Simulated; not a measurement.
**Zr2H3: a closer look at a trial structure**

Aim: for this structure of Zr2H3, get its elastic tensor and repeat the electronic structure at other levels of theory.

Program: an electronic-structure code. Level of theory: DFT PBE, scalar-relativistic, plane waves, PAW, unless a step names another level. These are calculated values, not measurements.

1 further run of the same task is left out (set aside as unsound or not needed).

### 1 The starting structure

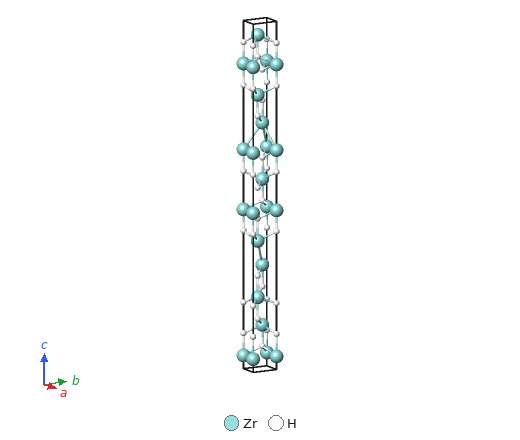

The starting structure, seen slightly off an axis (zirconium light teal, hydrogen white). The cell drawn here is the conventional one.

As a file:

```cif
data_structure
_symmetry_space_group_name_H-M 'R3m:H'
_symmetry_Int_Tables_number 160
_cell_length_a 3.3201
_cell_length_b 3.3201
_cell_length_c 34.2696
_cell_angle_alpha 90.000
_cell_angle_beta 90.000
_cell_angle_gamma 120.000
_cell_volume 327.14
loop_
_atom_site_label
_atom_site_type_symbol
_atom_site_symmetry_multiplicity
_atom_site_Wyckoff_symbol
_atom_site_fract_x
_atom_site_fract_y
_atom_site_fract_z
_atom_site_occupancy
Zr1 Zr 3 a 0.33333 0.66667 0.29687 1
Zr2 Zr 3 a 0.33333 0.66667 0.12398 1
Zr3 Zr 3 a 0.66667 0.33333 0.20962 1
Zr4 Zr 3 a 0.00000 0.00000 0.03799 1
H1 H 3 a 0.33333 0.66667 0.23395 1
H2 H 3 a 0.00000 0.00000 0.10229 1
H3 H 3 a 0.00000 0.00000 0.19074 1
H4 H 3 a 0.66667 0.33333 0.14781 1
H5 H 3 a 0.66667 0.33333 0.27134 1
H6 H 3 a 0.33333 0.66667 0.06330 1
```

The cell was relaxed beforehand at this level, from a generated guess; it needn't be the stable form of this composition. At a tolerance of 0.05 Å it has space group R3m (No. 160); it has 10.90 Å³/atom, an uncorrected energy of -0.45 eV/atom over the elements and, on its mesh, gap none (metal).

### 2 Strained cells: the elastic tensor

File input.yaml:

```yaml
crystal:
  lattice:
    - [1.6618115341, 0.9594473532, 11.4215543497]
    - [-1.6618115341, 0.9594473532, 11.4215543497]
    - [0.0, -1.9188946564, 11.4215543539]
  atoms:
    - { symbol: Zr, position: [0.3700152492, 0.3700152492, 0.3700152492] }
    - { symbol: Zr, position: [0.5428782163, 0.5428782163, 0.5428782163] }
    - { symbol: Zr, position: [0.1236783263, 0.1236783263, 0.1236783263] }
    - { symbol: Zr, position: [0.9617803406, 0.9617803406, 0.9617803406] }
    - { symbol: H, position: [0.4327863524, 0.4327863524, 0.4327863524] }
    - { symbol: H, position: [0.8977828419, 0.8977828419, 0.8977828419] }
    - { symbol: H, position: [0.8087676834, 0.8087676834, 0.8087676834] }
    - { symbol: H, position: [0.1856301993, 0.1856301993, 0.1856301993] }
    - { symbol: H, position: [0.0619287209, 0.0619287209, 0.0619287209] }
    - { symbol: H, position: [0.6035230697, 0.6035230697, 0.6035230697] }
basis:
  ecutwfc: 420
kpoints:
  mp_grid: { grid: [12, 12, 12] }
hamiltonian:
  xc: pbe
scf:
  occupations: { method: fermi_dirac, width: 0.15 }
output:
  forces: true
  stress: true
  eigenvalues: true
elastic:
  mode: relaxed_ion
  amplitude: 0.005
  stencil: two_point
```

Launch:

```console
$ dft run input.yaml --threads 4 --pin off --max-ram 8192MiB --backend cpu --events-out ev --progress --plain --runs-dir out
```

Standard output:

```text
Warning: RAYON_NUM_THREADS=4 ignored (pool sized by the plan → 4); use --threads N
band count auto-derived: 42 (N_el = 54.0; filled up to band 27; 37 by the electrons, moments and atoms)
Engine: dft, aarch64-unknown-linux-gnu
Pseudopotentials: kind: paw
Pseudopotential: Zr, paw, valence charge 12, recommended cutoff 420 eV (normal), Zr.paw
Pseudopotential: H, paw, valence charge 1, recommended cutoff 420 eV (normal), H.paw
Functional definition: PBE
  parameter kappa = 0.804
  parameter beta = 0.06672455060314922
  exchange = pbe_x(kappa = kappa, mu = beta*pi^2/3)
  correlation = pbe_c(beta = beta)
Crystal: 10 atoms, lattice volume = 109.265 Å³
Basis set: ecut = 420 eV, 2157 PW (Γ), exchange–correlation on 160×160×160 points (8 copies of the dense FFT grid, shifted against one another)
Bands: 42, of which v1, the nominal top of the filled ones, is band 27 counted from 1 (26 counted from 0)
Symmetry: 6 space group operations
Space group: R3m (ITA 160), of the structure as read, at distance tolerance 4.8e-5 Å
k-points: 189 of 1728 (time reversal used)
Non-local potential: Zr, projectors of the file, l = 0: 3, l = 1: 2, l = 2: 2, l = 3: 2
Non-local potential: H, projectors of the file, l = 0: 2, l = 1: 1
PAW form: soft (Blöchl's): semilocal exchange-correlation on the pseudo side does not see the compensation charge
PAW one-centre angular grid: Zr, 590 points (default); XC on 64 Gauss nodes
PAW one-centre angular grid: H, 110 points (default); XC on 64 Gauss nodes
Initial density: superposition of atomic densities (neutral atoms: chi_scale 0, normalization atom), corrected by the library's trained network
Initial wavefunctions: pseudopotential atomic-orbital guess
Functional: x = pbe(κ = 0.804, μ = 0.2195149727645171), c = pbe(β = 0.06672455060314922)
SCF iter   1: F=—  HF=-16835.199906 eV  |F-HF|=—  |Δ(HF+E_count)|=         —  Δρ=5.45e-3  dr2=9.68e-2  ethr=1.77e-3  ⟨swp⟩=5.3  Hψ=31712  notcnv=0  defer=50
preconditioner: auto → Kerker (q_TF=auto, 2.426 Å⁻¹)  [metal: Δε(μ)=0.002 eV  Ē_g=6.791 eV  σ=0.150 eV  W_gap=0.00  n_scr=32 (ndim 8)  ℏωp=16.7 eV  f_vac=0.000  D(μ)=3.81/eV (n_scr^D=32)]
SCF iter   2: F=—  HF=-16835.192541 eV  |F-HF|=—  |Δ(HF+E_count)|=   7.36e-3  Δρ=3.35e-3  dr2=3.71e-2  ethr=1.79e-4  ⟨swp⟩=1.0  Hψ=9450  notcnv=0  defer=50
SCF iter   3: F=—  HF=-16835.188383 eV  |F-HF|=—  |Δ(HF+E_count)|=   4.16e-3  Δρ=5.62e-4  dr2=1.20e-3  ethr=6.87e-5  ⟨swp⟩=1.0  Hψ=7816  notcnv=0  defer=50
SCF iter   4: F=—  HF=-16835.188261 eV  |F-HF|=—  |Δ(HF+E_count)|=   1.22e-4  Δρ=1.22e-4  dr2=2.32e-5  ethr=2.23e-6  ⟨swp⟩=1.3  Hψ=8133  notcnv=0  defer=50
SCF iter   5: F=—  HF=-16835.188259 eV  |F-HF|=—  |Δ(HF+E_count)|=   1.88e-6  Δρ=3.45e-5  dr2=2.04e-6  ethr=4.30e-8  ⟨swp⟩=2.2  Hψ=10394  notcnv=0  defer=50
SCF iter   6: F=—  HF=-16835.188149 eV  |F-HF|=—  |Δ(HF+E_count)|=   1.10e-4  Δρ=6.43e-6  dr2=8.62e-8  ethr=3.77e-9  ⟨swp⟩=2.1  Hψ=10875  notcnv=0  defer=50
SCF iter   7: F=—  HF=-16835.188149 eV  |F-HF|=—  |Δ(HF+E_count)|=   9.50e-9  Δρ=1.63e-6  dr2=5.70e-9  ethr=1.60e-10  ⟨swp⟩=2.0  Hψ=11251  notcnv=0  defer=50
SCF iter   8: F=—  HF=-16835.188149 eV  |F-HF|=—  |Δ(HF+E_count)|=  5.24e-10  Δρ=3.75e-7  dr2=3.15e-10  ethr=1.06e-11  ⟨swp⟩=2.0  Hψ=9337  notcnv=0  defer=50
SCF iter   9: F=—  HF=-16835.188149 eV  |F-HF|=—  |Δ(HF+E_count)|=  2.55e-11  Δρ=1.00e-7  dr2=1.58e-11  ethr=5.84e-13 (applied; sched 1.00e-12)  ⟨swp⟩=2.1  Hψ=9547  notcnv=0  defer=59
SCF iter  10: F=—  HF=-16835.188149 eV  |F-HF|=—  |Δ(HF+E_count)|=  3.64e-12  Δρ=1.93e-8  dr2=8.09e-13  ethr=2.92e-14 (applied; sched 1.00e-12)  ⟨swp⟩=2.2  Hψ=11562  notcnv=0  defer=122
SCF iter  11: F=-16835.188149 eV  HF=-16835.188149 eV  |F-HF|=0.00e0  |Δ(HF+E_count)|=    0.00e0  Δρ=5.06e-9  dr2=5.16e-14  ethr=1.00e-12  ⟨swp⟩=6.4  Hψ=22594  notcnv=0
SCF 1 converged in 11 iterations: F = -16835.188149 eV  dr2 = 5.16e-14
relax step   1: F+E_penalty+E_count = -16835.18814856 eV  Δ(F+E_penalty+E_count) = +0.000e0 eV  max|allowed force component| = 2.081e-4 eV/Å  Δτ_max = 0.0000 Å  (11 SCF iters, accepted)
[... from here on, the SCF cycles and remarks between the steps are left out ...]
relax step   2: F+E_penalty+E_count = -16835.18814835 eV  Δ(F+E_penalty+E_count) = +2.104e-7 eV  max|allowed force component| = 1.629e-3 eV/Å  Δτ_max = 0.0002 Å  (10 SCF iters, rejected (line search))
relax step   3: F+E_penalty+E_count = -16835.18814857 eV  Δ(F+E_penalty+E_count) = -1.227e-8 eV  max|allowed force component| = 5.999e-5 eV/Å  Δτ_max = 0.0000 Å  (7 SCF iters, accepted)
relax step   4: F+E_penalty+E_count = -16835.18814857 eV  Δ(F+E_penalty+E_count) = -5.821e-10 eV  max|allowed force component| = 6.143e-5 eV/Å  Δτ_max = 0.0000 Å  (11 SCF iters, accepted)
relax step   5: F+E_penalty+E_count = -16835.18814857 eV  Δ(F+E_penalty+E_count) = -2.947e-10 eV  max|allowed force component| = 5.038e-6 eV/Å  Δτ_max = 0.0000 Å  (10 SCF iters, accepted)
relax step   1: F+E_penalty+E_count = -16835.18623097 eV  Δ(F+E_penalty+E_count) = +0.000e0 eV  max|allowed force component| = 2.785e-2 eV/Å  Δτ_max = 0.0000 Å  (10 SCF iters, accepted)
relax step   2: F+E_penalty+E_count = -16835.18658893 eV  Δ(F+E_penalty+E_count) = -3.580e-4 eV  max|allowed force component| = 1.107e-2 eV/Å  Δτ_max = 0.0067 Å  (9 SCF iters, accepted)
relax step   3: F+E_penalty+E_count = -16835.18664084 eV  Δ(F+E_penalty+E_count) = -5.191e-5 eV  max|allowed force component| = 1.881e-2 eV/Å  Δτ_max = 0.0053 Å  (9 SCF iters, accepted)
relax step   4: F+E_penalty+E_count = -16835.18666524 eV  Δ(F+E_penalty+E_count) = -2.439e-5 eV  max|allowed force component| = 1.218e-3 eV/Å  Δτ_max = 0.0018 Å  (8 SCF iters, accepted)
relax step   5: F+E_penalty+E_count = -16835.18666543 eV  Δ(F+E_penalty+E_count) = -1.906e-7 eV  max|allowed force component| = 1.413e-3 eV/Å  Δτ_max = 0.0005 Å  (8 SCF iters, accepted)
relax step   6: F+E_penalty+E_count = -16835.18666570 eV  Δ(F+E_penalty+E_count) = -2.775e-7 eV  max|allowed force component| = 5.766e-5 eV/Å  Δτ_max = 0.0002 Å  (7 SCF iters, accepted)
relax step   7: F+E_penalty+E_count = -16835.18666571 eV  Δ(F+E_penalty+E_count) = -1.659e-9 eV  max|allowed force component| = 1.302e-5 eV/Å  Δτ_max = 0.0000 Å  (10 SCF iters, accepted)
relax step   1: F+E_penalty+E_count = -16835.18625032 eV  Δ(F+E_penalty+E_count) = +0.000e0 eV  max|allowed force component| = 2.684e-2 eV/Å  Δτ_max = 0.0000 Å  (10 SCF iters, accepted)
relax step   2: F+E_penalty+E_count = -16835.18664839 eV  Δ(F+E_penalty+E_count) = -3.981e-4 eV  max|allowed force component| = 7.012e-3 eV/Å  Δτ_max = 0.0116 Å  (9 SCF iters, accepted)
relax step   3: F+E_penalty+E_count = -16835.18665824 eV  Δ(F+E_penalty+E_count) = -9.846e-6 eV  max|allowed force component| = 3.003e-3 eV/Å  Δτ_max = 0.0015 Å  (8 SCF iters, accepted)
relax step   4: F+E_penalty+E_count = -16835.18666119 eV  Δ(F+E_penalty+E_count) = -2.951e-6 eV  max|allowed force component| = 3.244e-4 eV/Å  Δτ_max = 0.0010 Å  (8 SCF iters, accepted)
relax step   5: F+E_penalty+E_count = -16835.18666124 eV  Δ(F+E_penalty+E_count) = -5.184e-8 eV  max|allowed force component| = 9.250e-5 eV/Å  Δτ_max = 0.0002 Å  (7 SCF iters, accepted)
relax step   6: F+E_penalty+E_count = -16835.18666124 eV  Δ(F+E_penalty+E_count) = -5.923e-9 eV  max|allowed force component| = 1.619e-5 eV/Å  Δτ_max = 0.0000 Å  (11 SCF iters, accepted)
relax step   1: F+E_penalty+E_count = -16835.18622177 eV  Δ(F+E_penalty+E_count) = +0.000e0 eV  max|allowed force component| = 1.955e-2 eV/Å  Δτ_max = 0.0000 Å  (11 SCF iters, accepted)
relax step   2: F+E_penalty+E_count = -16835.18637427 eV  Δ(F+E_penalty+E_count) = -1.525e-4 eV  max|allowed force component| = 1.235e-2 eV/Å  Δτ_max = 0.0040 Å  (9 SCF iters, accepted)
relax step   3: F+E_penalty+E_count = -16835.18640651 eV  Δ(F+E_penalty+E_count) = -3.223e-5 eV  max|allowed force component| = 3.706e-3 eV/Å  Δτ_max = 0.0022 Å  (8 SCF iters, accepted)
relax step   4: F+E_penalty+E_count = -16835.18640977 eV  Δ(F+E_penalty+E_count) = -3.268e-6 eV  max|allowed force component| = 2.151e-3 eV/Å  Δτ_max = 0.0010 Å  (7 SCF iters, accepted)
relax step   5: F+E_penalty+E_count = -16835.18641141 eV  Δ(F+E_penalty+E_count) = -1.636e-6 eV  max|allowed force component| = 1.943e-4 eV/Å  Δτ_max = 0.0011 Å  (8 SCF iters, accepted)
relax step   6: F+E_penalty+E_count = -16835.18641142 eV  Δ(F+E_penalty+E_count) = -7.109e-9 eV  max|allowed force component| = 7.243e-5 eV/Å  Δτ_max = 0.0001 Å  (7 SCF iters, accepted)
relax step   7: F+E_penalty+E_count = -16835.18641142 eV  Δ(F+E_penalty+E_count) = -6.439e-10 eV  max|allowed force component| = 9.655e-6 eV/Å  Δτ_max = 0.0000 Å  (10 SCF iters, accepted)
relax step   1: F+E_penalty+E_count = -16835.18628536 eV  Δ(F+E_penalty+E_count) = +0.000e0 eV  max|allowed force component| = 1.833e-2 eV/Å  Δτ_max = 0.0000 Å  (11 SCF iters, accepted)
relax step   2: F+E_penalty+E_count = -16835.18641738 eV  Δ(F+E_penalty+E_count) = -1.320e-4 eV  max|allowed force component| = 1.783e-2 eV/Å  Δτ_max = 0.0092 Å  (10 SCF iters, accepted)
relax step   3: F+E_penalty+E_count = -16835.18644351 eV  Δ(F+E_penalty+E_count) = -2.613e-5 eV  max|allowed force component| = 7.518e-3 eV/Å  Δτ_max = 0.0030 Å  (9 SCF iters, accepted)
relax step   4: F+E_penalty+E_count = -16835.18645207 eV  Δ(F+E_penalty+E_count) = -8.568e-6 eV  max|allowed force component| = 6.916e-4 eV/Å  Δτ_max = 0.0011 Å  (9 SCF iters, accepted)
relax step   5: F+E_penalty+E_count = -16835.18645216 eV  Δ(F+E_penalty+E_count) = -8.771e-8 eV  max|allowed force component| = 1.092e-4 eV/Å  Δτ_max = 0.0002 Å  (7 SCF iters, accepted)
relax step   6: F+E_penalty+E_count = -16835.18645216 eV  Δ(F+E_penalty+E_count) = -3.416e-9 eV  max|allowed force component| = 1.394e-5 eV/Å  Δτ_max = 0.0000 Å  (11 SCF iters, accepted)
relax step   1: F+E_penalty+E_count = -16835.18777520 eV  Δ(F+E_penalty+E_count) = +0.000e0 eV  max|allowed force component| = 2.685e-2 eV/Å  Δτ_max = 0.0000 Å  (9 SCF iters, accepted)
relax step   2: F+E_penalty+E_count = -16835.18787489 eV  Δ(F+E_penalty+E_count) = -9.969e-5 eV  max|allowed force component| = 1.159e-2 eV/Å  Δτ_max = 0.0054 Å  (8 SCF iters, accepted)
relax step   3: F+E_penalty+E_count = -16835.18789106 eV  Δ(F+E_penalty+E_count) = -1.617e-5 eV  max|allowed force component| = 1.942e-3 eV/Å  Δτ_max = 0.0014 Å  (7 SCF iters, accepted)
relax step   4: F+E_penalty+E_count = -16835.18789210 eV  Δ(F+E_penalty+E_count) = -1.036e-6 eV  max|allowed force component| = 2.987e-4 eV/Å  Δτ_max = 0.0006 Å  (7 SCF iters, accepted)
relax step   5: F+E_penalty+E_count = -16835.18789208 eV  Δ(F+E_penalty+E_count) = +1.440e-8 eV  max|allowed force component| = 5.238e-4 eV/Å  Δτ_max = 0.0001 Å  (7 SCF iters, rejected (line search))
relax step   6: F+E_penalty+E_count = -16835.18789212 eV  Δ(F+E_penalty+E_count) = -2.246e-8 eV  max|allowed force component| = 5.040e-5 eV/Å  Δτ_max = 0.0001 Å  (7 SCF iters, accepted)
relax step   7: F+E_penalty+E_count = -16835.18789212 eV  Δ(F+E_penalty+E_count) = -8.622e-10 eV  max|allowed force component| = 5.511e-5 eV/Å  Δτ_max = 0.0000 Å  (11 SCF iters, accepted)
SCF iter   1: F=—  HF=-16835.187898 eV  |F-HF|=—  |Δ(HF+E_count)|=         —  Δρ=1.66e-6  dr2=1.19e-8  ethr=1.40e-10  ⟨swp⟩=5.6  Hψ=74365  notcnv=0
SCF iter   2: F=—  HF=-16835.187892 eV  |F-HF|=—  |Δ(HF+E_count)|=   5.48e-6  Δρ=9.12e-7  dr2=5.63e-9  ethr=2.21e-11  ⟨swp⟩=2.0  Hψ=38058  notcnv=0
SCF iter   3: F=—  HF=-16835.187892 eV  |F-HF|=—  |Δ(HF+E_count)|=  5.82e-11  Δρ=2.16e-7  dr2=3.01e-10  ethr=1.04e-11  ⟨swp⟩=1.0  Hψ=19643  notcnv=0
SCF iter   4: F=—  HF=-16835.187892 eV  |F-HF|=—  |Δ(HF+E_count)|=  2.91e-11  Δρ=1.12e-7  dr2=1.05e-11  ethr=5.57e-13 (applied; sched 1.00e-12)  ⟨swp⟩=1.0  Hψ=19643  notcnv=0  defer=15
SCF iter   5: F=—  HF=-16835.187892 eV  |F-HF|=—  |Δ(HF+E_count)|=    0.00e0  Δρ=2.15e-8  dr2=4.86e-13  ethr=1.95e-14 (applied; sched 1.00e-12)  ⟨swp⟩=2.1  Hψ=24226  notcnv=0  defer=348
iter 6 did not close the SCF: its close was put off for the readings that it lacked (scf_convergence_deferred on its scf_iter line)
SCF iter   6: F=-16835.187892 eV  HF=-16835.187892 eV  |F-HF|=3.64e-12  |Δ(HF+E_count)|=  3.64e-12  Δρ=5.80e-9  dr2=3.78e-14  ethr=9.00e-16 (applied; sched 1.00e-12)  ⟨swp⟩=2.2  Hψ=24492  notcnv=0  defer=349
Step cancelled. What follows is not a result of the run: it is the report of the last solve that finished, which converged after 11 SCF iterations.
Free energy (F): -16835.187892 eV
Harris-Foulkes:  -16835.187892 eV  (|F-HF|=0.00e0)
Internal energy: -16834.883756 eV  (E = F + TS)
E sigma→0 (E₀):  -16835.035824 eV
Entropy (-TS):   -0.304136 eV (-30.414 meV/atom)
Fermi energy:    12.475351 eV
--- Per-component energies (eV) ---
  E_band       = -446.103253
  E_kinetic    = 1418.045857
  E_local      = -2679.151359  (includes V_loc(G=0)·N_el)
  E_nonlocal   = 325.330223
  E_hartree    = 826.145020
  E_xc         = -704.205786
  E_vxc        = -838.443648  (∫ρ·V_xc dr)
  E_paw        = -11818.309042  (= ΣΔE_a)
  E_vpaw       = -324.167053  (= ΣTr[D̂ρ^β])
  E_aug_tail   = -0.007314  (compensation charges beyond the density's cutoff)
  E_ewald      = -4202.731356
  E_smearing   = -0.304136  (= −TS)
  E_closure    = 0.000000  (closes the sum)
  Σ components = -16835.187892   (vs F -16835.187892, Δ=0.00e0)
--- Forces (eV/Å), atoms counted from 1 ---
  atom   1  Zr    -0.00000000    -0.00000802     0.00002891
  atom   2  Zr    -0.00000000     0.00000505    -0.00001694
  atom   3  Zr    -0.00000000     0.00000365     0.00003134
  atom   4  Zr     0.00000000     0.00000532    -0.00005511
  atom   5  H      0.00000000     0.00000403     0.00001318
  atom   6  H      0.00000000    -0.00000323    -0.00000627
  atom   7  H      0.00000000    -0.00000023     0.00000294
  atom   8  H     -0.00000000    -0.00000113    -0.00000223
  atom   9  H     -0.00000000    -0.00000098     0.00001493
  atom  10  H     -0.00000000    -0.00000445    -0.00001074
  max |Σ_I F_I| component: 2.16e-8 eV/Å
End of that report.
Error: SIGTERM received: cancelled by the caller after 6 completed SCF iterations
```

It took 21 min on 4 threads of Arm Neoverse V2, shared host.

Time ran out before the run ended; nothing from it is used below.

(Continued in part 2 of 2.)
